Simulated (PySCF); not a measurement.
# Run report: C4H7NO, NMR shielding calculation

The run: NMR shielding calculation of C4H7NO. Method and program: GIAO PBE0/pcSseg-1 NMR shielding, non-relativistic, gas phase (PySCF 2.14.0).

The geometry comes from this level: GFN2-xTB. Figures and captions count atoms from 1; the log counts them from 0 in places.

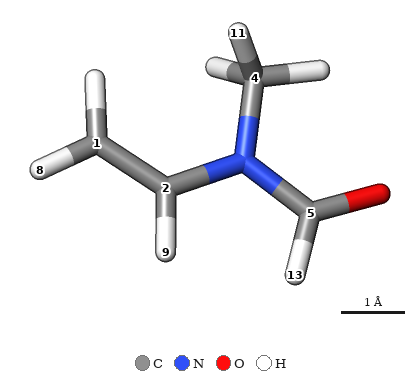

The structure as given in the input (stick view, seen at a tilt; atoms are numbered from 1 in the order of the input). Bond lengths as drawn: C–C 1.33 Å, C–H 1.07 to 1.10 Å, C–N 1.36 to 1.45 Å and C–O 1.21 Å.

### Input
```
{"job": {"kind": "nmr", "xc": "PBE0", "basis": "pcSseg-1", "pop": false}, "charge": 0, "multiplicity": 1}
C     -1.807787    -0.437285     0.652076
C     -0.600616    -0.881325     0.329878
N      0.452433    -0.107985    -0.131233
C      0.281426     1.318767    -0.297380
C      1.653189    -0.660212    -0.434439
O      2.612950    -0.052722    -0.840116
H     -2.094624     0.595854     0.584936
H     -2.558243    -1.121676     1.001304
H     -0.357856    -1.932399     0.413873
H      1.224824     1.720031    -0.664784
H      0.032886     1.785909     0.656610
H     -0.509239     1.525646    -1.019949
H      1.666270    -1.752116    -0.268503
```

The first line tells a small driver script what to run in PySCF; the rest is the geometry in Å.

Launch command:
```bash
OMP_NUM_THREADS=1 python <driver script> task.json out
```

### The program's output
```
coarse grid: 10832 points
cycle   1  E = -286.0474532743  dE =  9.807e-01  |g| = 8.458e-01  |ddm| = 3.130e+00
cycle   2  E = -285.4751381643  dE =  5.723e-01  |g| = 1.890e+00  |ddm| = 2.188e+00
cycle   3  E = -286.1871920417  dE = -7.121e-01  |g| = 1.488e-01  |ddm| = 1.687e+00
cycle   4  E = -286.1914251595  dE = -4.233e-03  |g| = 7.810e-02  |ddm| = 1.754e-01
cycle   5  E = -286.1927805494  dE = -1.355e-03  |g| = 1.864e-02  |ddm| = 6.354e-02
cycle   6  E = -286.1928575256  dE = -7.698e-05  |g| = 4.804e-03  |ddm| = 1.608e-02
cycle   7  E = -286.1928618942  dE = -4.369e-06  |g| = 1.549e-03  |ddm| = 3.802e-03
final grid: 104640 points
cycle   8  E = -286.2374573532  dE = -1.914e-05  |g| = 1.264e-02  |ddm| = 2.777e-02
cycle   9  E = -286.2373655283  dE =  9.182e-05  |g| = 2.509e-02  |ddm| = 2.567e-02
cycle  10  E = -286.2374896693  dE = -1.241e-04  |g| = 2.369e-03  |ddm| = 1.801e-02
cycle  11  E = -286.2374908710  dE = -1.202e-06  |g| = 2.348e-04  |ddm| = 1.617e-03
cycle  12  E = -286.2374908815  dE = -1.056e-08  |g| = 1.283e-04  |ddm| = 3.329e-04
cycle  13  E = -286.2374908854  dE = -3.897e-09  |g| = 3.586e-05  |ddm| = 1.333e-04
cycle  14  E = -286.2374908857  dE = -2.807e-10  |g| = 1.429e-05  |ddm| = 3.475e-05
```

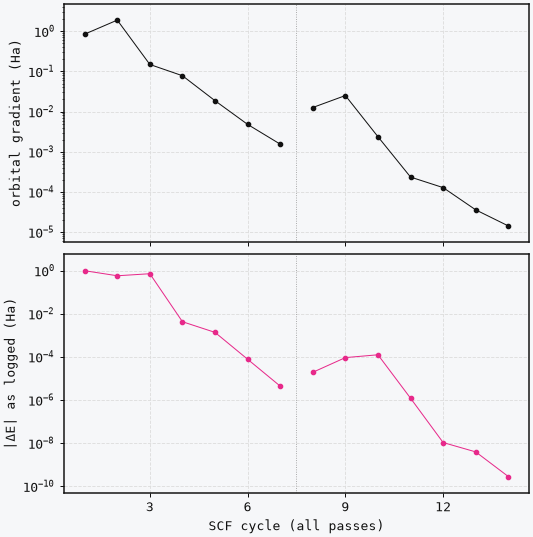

Convergence of the self-consistent field: orbital gradient and size of the energy change against the SCF cycle. The dotted line marks the change from a coarse to the final integration grid. The first 7 cycles use a coarse grid, the final grid takes over at cycle 8, and the field converges after 14 cycles in all.

```
converged SCF energy = -286.2374908857

GIAO shielding tensors (ppm)
atom      isotropic    diamagn.    paramagn.     s11        s22        s33       span
  0 C       91.595     255.784    -164.189      3.724     96.297    174.764    171.040
  1 C       45.782     252.995    -207.213    -60.393     62.322    135.417    195.810
  2 N       99.788     334.496    -234.708      3.644    124.180    171.541    167.897
  3 C      159.823     248.415     -88.593    132.859    164.834    181.776     48.917
  4 C       22.975     246.539    -223.564    -66.676     56.899     78.702    145.378
  5 O     -110.967     399.148    -510.115   -456.545   -210.236    333.882    790.428
  6 H       27.133      32.617      -5.484     24.664     25.134     31.600      6.936
  7 H       27.206      29.379      -2.173     25.367     25.998     30.252      4.885
  8 H       24.977      31.689      -6.712     22.774     24.603     27.554      4.780
  9 H       26.940      30.727      -3.787     21.812     27.515     31.494      9.682
 10 H       29.376      31.148      -1.772     25.319     27.001     35.809     10.490
 11 H       29.378      31.144      -1.766     25.321     26.998     35.813     10.492
 12 H       23.411      28.738      -5.327     19.868     24.588     25.776      5.907
```

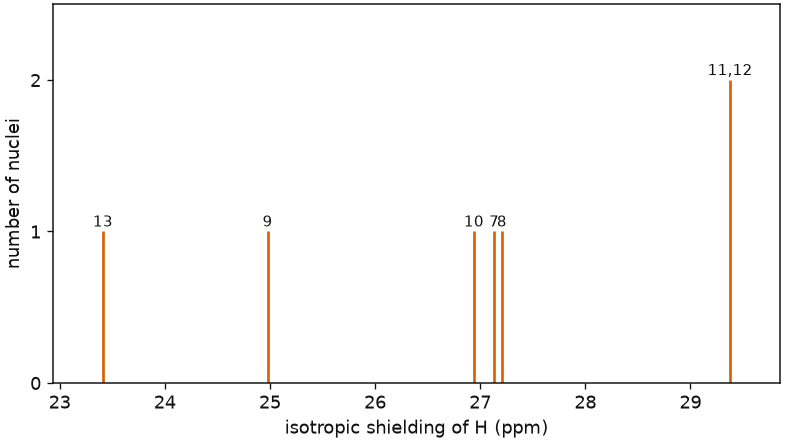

Isotropic shieldings of the hydrogen nuclei in this fixed geometry, labelled by atom number; shielding grows to the right, so chemical shift grows to the left. The least shielded is H13 (23.4 ppm), the most shielded H12 (29.4 ppm).

### Key numbers

| quantity | value |
| --- | --- |
| outcome | converged |
| total energy | −286.237491 hartree |
| HOMO | −6.80 eV |
| LUMO | −0.18 eV |
| dipole moment | 2.82 D |
| isotropic shielding, C | 23.0 to 159.8 ppm |
| isotropic shielding, N | 99.8 ppm |
| isotropic shielding, O | −111.0 ppm |
| isotropic shielding, H | 23.4 to 29.4 ppm |
| hardware | 1 CPU thread, shared host |
| wall time | 12 s |
| peak memory | 0.66 GiB |

Hardware: one thread of Intel Xeon Platinum 8488C. The machine was shared with other jobs.
